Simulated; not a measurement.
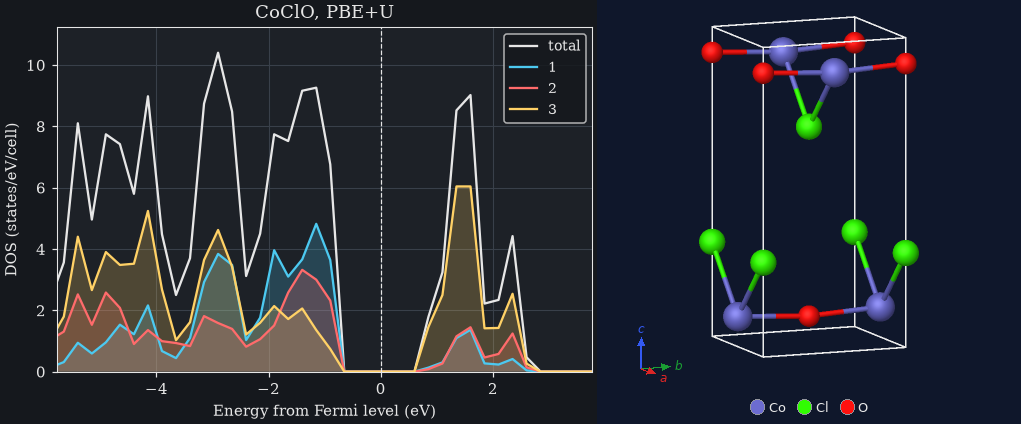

Density of states, beside the structure. Energies are counted from the Fermi level. The partial curves are projected on Löwdin-orthogonalised atomic shells.

System: CoClO, space group Pmmn (No. 59), 6 atoms in the cell.

Method: DFT with PBE, PAW plane waves, Ueff = 4.76 eV on Co d, spin-polarised, 6×3×6 k mesh, 420 eV cutoff, Methfessel-Paxton smearing of 0.074 eV.

The numbered curves are projections. Which is which? The candidates: Cl 3p, Co 3d, O 2p.

1 is Cl 3p; 2 is O 2p; 3 is Co 3d.

Is there a gap at the Fermi level, and how wide?

There is a gap; over the k points computed it is 1.52 eV.

Gaps of Fe, Co and Ni magnets come out somewhat low on these PAW datasets. The structure was built from a prototype or by substitution, so it need not be a known phase. The atoms aren't at rest in this cell (largest force 2.1 eV/Å), so the relaxed material can differ.

Timing: the run behind this (6 atoms in its input) took 2.9 min of wall time on one thread (processor not recorded). The program was a development build.
